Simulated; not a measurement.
# Single-point calculation of GaSb

The run: single-point calculation of GaSb (slab, 2 atoms in the cell). Method and program: DFT PBE+D3(BJ), scalar-relativistic, plane waves, PAW, PAW set soft_1, no spin polarisation.

Figures and captions count atoms from 1; the log counts them from 0 in places.

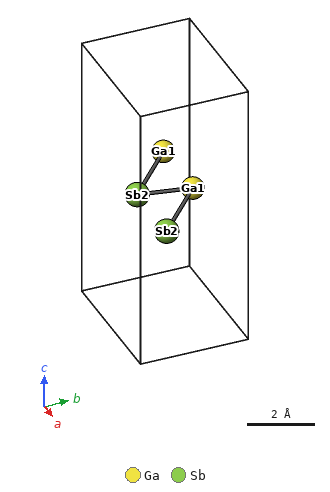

*The input geometry (ball-and-stick view of the 2 × 1 repeat of the cell, with the vacuum cut short, seen slightly off an axis; atoms are numbered from 1 in the order of the input).*

### The input
```yaml
crystal:
  lattice:
    - [4.3491655765, 0.0, 0.0]
    - [-2.1745827882, 3.7664878745, 0.0]
    - [0.0, 0.0, 19.2551451955]
  atoms:
    - { symbol: Ga, position: [0.3333333333, 0.6666666667, 0.2443578144] }
    - { symbol: Sb, position: [0.6666666667, 0.3333333333, 0.2077366833] }
basis:
  ecutwfc: 420
kpoints:
  mp_grid: { grid: [6, 6, 1] }
hamiltonian:
  xc: pbe
  pseudopotentials: { kind: paw, paw: { folder: soft_1 } }
  dispersion: d3bj
scf:
  occupations: { method: gaussian, width: 0.05 }
output:
  forces: true
  eigenvalues: true
efield:
  axis: 3
  dipole_correction: true
  ramp_width: 0.04
```

Launched with:
```bash
dft run input.yaml --threads 1 --pin off --max-ram 3072MiB --backend cpu --events-out ev --progress --plain --runs-dir out
```

### Log
```
Engine: dft, aarch64-unknown-linux-gnu
Pseudopotentials: kind: paw
Pseudopotential: Ga, paw, valence charge 13, recommended cutoff 420 eV (normal), [file]
Pseudopotential: Sb, paw, valence charge 15, recommended cutoff 420 eV (normal), [file]
Functional definition: PBE
  parameter kappa = 0.804
  parameter beta = 0.06672455060314922
  exchange = pbe_x(kappa = kappa, mu = beta*pi^2/3)
  correlation = pbe_c(beta = beta)
Crystal: 2 atoms, lattice volume = 315.420 Å³
Basis set: ecut = 420 eV, 6251 PW (Γ), exchange–correlation on 60×60×270 points (8 copies of the dense FFT grid, shifted against one another)
Bands: 18, of which v1, the nominal top of the filled ones, is band 14 counted from 1 (13 counted from 0)
Symmetry: 6 space group operations
Space group: P3m1 (ITA 156), of the structure as read, at distance tolerance 6.8e-5 Å
k-points: 7 of 36 (time reversal used)
Non-local potential: Ga, projectors of the file, l = 0: 2, l = 1: 2, l = 2: 3, l = 3: 1
Non-local potential: Sb, projectors of the file, l = 0: 2, l = 1: 2, l = 2: 2, l = 3: 1
PAW form: soft (Blöchl's): semilocal exchange-correlation on the pseudo side does not see the compensation charge
PAW one-centre angular grid: Ga, 590 points (default); XC on 64 Gauss nodes
PAW one-centre angular grid: Sb, 590 points (default); XC on 64 Gauss nodes
Initial density: superposition of atomic densities (neutral atoms: chi_scale 0, normalization atom)
Initial wavefunctions: pseudopotential atomic-orbital guess
Functional: x = pbe(κ = 0.804, μ = 0.2195149727645171), c = pbe(β = 0.06672455060314922)
iter 1 solved again at ethr=2.13e-3 eV; its pass at ethr=3.10e-3 eV (dr2=5.96e-1 eV) is discarded
SCF iter   1: F=—  HF=-10267.550071 eV  |F-HF|=—  |Δ(HF+E_count)|=         —  Δρ=1.19e-2  dr2=5.98e-1  ethr=2.13e-3  p=0.000 e·Å  D=1.25e-6 V/Å  ΔV_dip=-0.00 eV  dr2_dipole=1.53e-2  V_vac-E_F(+/−)=5.45/5.45 eV  ⟨swp⟩=1.0  Hψ=897  notcnv=0
efield: sawtooth ramp at fractional position 0.7060 (placed from the atoms, in the widest stretch of the axis that holds none; the zero of the levels goes with the place), width 0.0400; the density the first Hamiltonian is built on has a dipole p = 0.000 e·Å; the dipole correction subtracts the counter field D = 1.25e-6 V/Å, which shifts the + side's vacuum level by -0.00 eV against the − side's; the planar-averaged density in the ramp window peaks in size at 3.0e-6 e/Å³
preconditioner: auto → Resta (q_TF=auto, 1.822 Å⁻¹)  ε∞=1.4  [insulator: Δε(μ)=0.903 eV  Ē_g=13.633 eV  σ=0.050 eV  W_gap=1.00  n_scr=40 (ndim 8)  ℏωp=8.9 eV  f_vac=0.730  D(μ)=0.00/eV (n_scr^D=0)  ε∞_Penn≈1.4  vacuum switching on, ρ_ref=1.3e-2 e/Å³]
SCF iter   2: F=—  HF=-10267.457176 eV  |F-HF|=—  |Δ(HF+E_count)|=   9.29e-2  Δρ=6.31e-3  dr2=1.99e-1  ethr=2.13e-3  p=0.088 e·Å  D=5.03e-2 V/Å  ΔV_dip=-0.97 eV  dr2_dipole=1.90e-2  V_vac-E_F(+/−)=4.31/5.28 eV  ⟨swp⟩=4.0  Hψ=301  notcnv=0
SCF iter   3: F=—  HF=-10267.452127 eV  |F-HF|=—  |Δ(HF+E_count)|=   5.05e-3  Δρ=3.74e-3  dr2=1.45e-1  ethr=7.09e-4  p=-0.011 e·Å  D=-6.59e-3 V/Å  ΔV_dip=0.13 eV  dr2_dipole=2.37e-2  V_vac-E_F(+/−)=4.66/4.53 eV  ⟨swp⟩=4.6  Hψ=386  notcnv=0
SCF iter   4: F=—  HF=-10267.425473 eV  |F-HF|=—  |Δ(HF+E_count)|=   2.67e-2  Δρ=8.15e-4  dr2=1.45e-3  ethr=5.16e-4  p=0.047 e·Å  D=2.69e-2 V/Å  ΔV_dip=-0.52 eV  dr2_dipole=4.61e-5  V_vac-E_F(+/−)=4.15/4.67 eV  ⟨swp⟩=3.3  Hψ=256  notcnv=0
SCF iter   5: F=—  HF=-10267.425794 eV  |F-HF|=—  |Δ(HF+E_count)|=   3.22e-4  Δρ=3.80e-4  dr2=2.22e-4  ethr=5.17e-6  p=0.045 e·Å  D=2.57e-2 V/Å  ΔV_dip=-0.50 eV  dr2_dipole=1.26e-6  V_vac-E_F(+/−)=4.15/4.65 eV  ⟨swp⟩=2.0  Hψ=189  notcnv=0
SCF iter   6: F=—  HF=-10267.425861 eV  |F-HF|=—  |Δ(HF+E_count)|=   6.69e-5  Δρ=6.41e-5  dr2=9.60e-6  ethr=7.94e-7  p=0.046 e·Å  D=2.63e-2 V/Å  ΔV_dip=-0.51 eV  dr2_dipole=8.06e-14  V_vac-E_F(+/−)=4.15/4.66 eV  ⟨swp⟩=2.0  Hψ=187  notcnv=0
SCF iter   7: F=—  HF=-10267.425888 eV  |F-HF|=—  |Δ(HF+E_count)|=   2.71e-5  Δρ=1.61e-5  dr2=7.02e-7  ethr=3.43e-8  p=0.046 e·Å  D=2.63e-2 V/Å  ΔV_dip=-0.51 eV  dr2_dipole=7.32e-10  V_vac-E_F(+/−)=4.16/4.66 eV  ⟨swp⟩=2.0  Hψ=189  notcnv=0
SCF iter   8: F=-10267.425889 eV  HF=-10267.425889 eV  |F-HF|=1.28e-7  |Δ(HF+E_count)|=   8.78e-7  Δρ=5.03e-6  dr2=6.53e-8  ethr=3.57e-10  p=0.046 e·Å  D=2.63e-2 V/Å  ΔV_dip=-0.51 eV  dr2_dipole=4.03e-10  V_vac-E_F(+/−)=4.15/4.66 eV  ⟨swp⟩=9.1  Hψ=655  notcnv=0
SCF 1 converged in 8 iterations: F = -10267.425889 eV  dr2 = 6.53e-8
  greatest PAW one-centre occupation: 0.995 electrons in one spin orbital (limit 2), on the Sb atom at site 1 (counted from 0), in its partial waves of l = 2
```

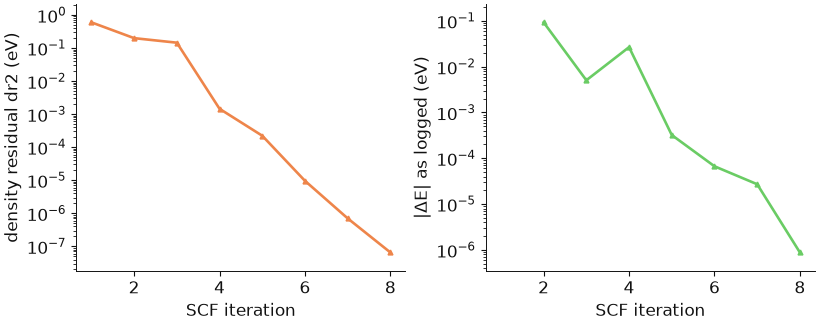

*Convergence of the self-consistent field: density residual dr2 and size of the energy change against the SCF iteration.*

The residual falls at every step.

```
SCF converged after 8 iterations
Free energy (F): -10267.425889 eV
Harris-Foulkes:  -10267.425889 eV  (|F-HF|=1.28e-7)
Internal energy: -10267.425889 eV  (E = F + TS)
E sigma→0 (E₀):  -10267.425889 eV
Fermi energy:    -2.209880 eV
Dipole field:    D = 0.026306 V/Å  (p = 0.045855 e·Å, saw-weighted, corrected)
Work function:   Φ+ = 4.1548 eV   Φ− = 4.6613 eV
Levels:          The Fermi level and band energies are counted from a zero that moves with the ramp; work functions are not
--- Per-component energies (eV) ---
  E_band       = -531.878336
  E_kinetic    = 273.109169
  E_local      = -14174.878566  (includes V_loc(G=0)·N_el)
  E_nonlocal   = 295.152921
  E_hartree    = 6989.618208
  E_xc         = -160.522839
  E_vxc        = -144.358624  (∫ρ·V_xc dr)
  E_paw        = -6533.035114  (= ΣΔE_a)
  E_vpaw       = -760.157456  (= ΣTr[D̂ρ^β])
  E_aug_tail   = -0.000060  (compensation charges beyond the density's cutoff)
  E_efield     = 0.000603  (sawtooth field / dipole correction)
  E_vefield    = 0.019756  (∫n·V_field dr)
  E_ewald      = 3043.412584
  E_disp       = -0.282796  (pairwise vdW)
  E_smearing   = -0.000000  (= −TS)
  E_closure    = -0.000000  (closes the sum)
  Σ components = -10267.425889   (vs F -10267.425889, Δ=0.00e0)
--- Forces (eV/Å), atoms counted from 1 ---
  atom   1  Ga     0.00000000     0.00000000     0.00604507
  atom   2  Sb     0.00000000     0.00000000    -0.00605215
  max |Σ_I F_I| component: 7.09e-6 eV/Å
--- Band table (eV; the first three rows and the last of 7) ---
  k-point 0: bands = ["-30.7167", "-30.7167", "-30.6799", "-30.6759", "-30.6759", "-17.2420", "-17.1856", "-17.1856", "-17.1211", "-17.1211", "-12.6125", "-5.2124", "-2.6808", "-2.6808", "-1.7408", "0.2480", "1.5443", "1.5443"]
  k-point 1: bands = ["-30.7169", "-30.7156", "-30.6792", "-30.6762", "-30.6758", "-17.2373", "-17.1896", "-17.1858", "-17.1235", "-17.1165", "-12.3670", "-5.6530", "-4.0263", "-3.1242", "-0.4602", "0.3580", "1.6428", "2.2618"]
  k-point 2: bands = ["-30.7175", "-30.7136", "-30.6779", "-30.6768", "-30.6758", "-17.2276", "-17.1979", "-17.1864", "-17.1286", "-17.1072", "-11.7037", "-7.3968", "-3.7651", "-3.7625", "-0.8929", "0.0397", "2.2173", "3.1153"]
  k-point 6: bands = ["-30.7154", "-30.7145", "-30.6769", "-30.6767", "-30.6764", "-17.2135", "-17.2079", "-17.1892", "-17.1318", "-17.1015", "-10.8569", "-8.5597", "-5.4865", "-2.7273", "-1.4206", "2.0268", "3.2143", "3.7187"]
```

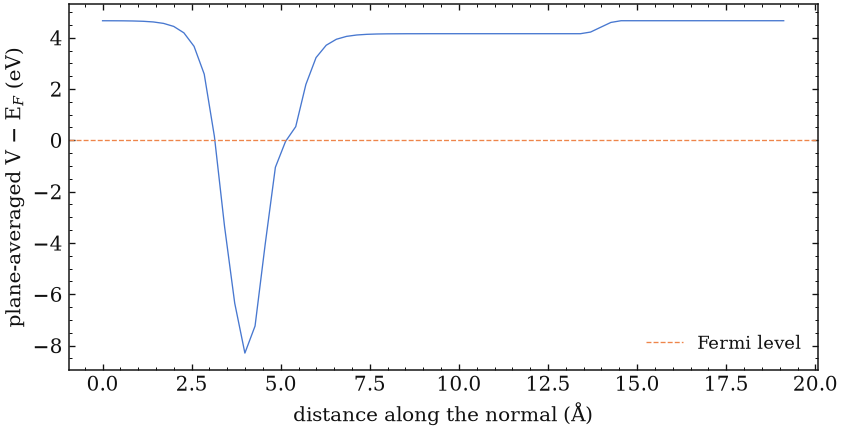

*Plane average of the electrostatic potential energy of an electron across the cell, from the Fermi level.*

The vacuum level lies 4.15 eV above the Fermi level on the upper side and 4.66 eV on the lower.

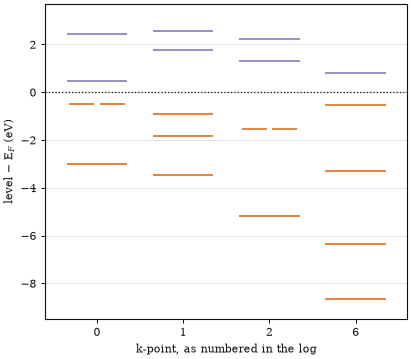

*Kohn–Sham levels near the Fermi level (dotted) at the few k-points that the log prints; levels within 0.02 eV of each other stand side by side.*

Among these points the highest filled and lowest empty levels are 0.94 eV apart, which is the gap on the mesh.

### Summary

- outcome: converged
- electrons treated: 28
- free energy: −10267.4259 eV
- work function, top face: 4.15 eV
- work function, bottom face: 4.66 eV
- Fermi energy: −2.210 eV
- gap on the k-point mesh: 0.94 eV
- work function (upper face): 4.15 eV
- largest force (length of the vector): 0.006 eV/Å
- hardware: 1 thread of Arm Neoverse V2, 24 GiB of memory available, shared host
- wall time: 5 s
- peak memory: 0.41 GiB
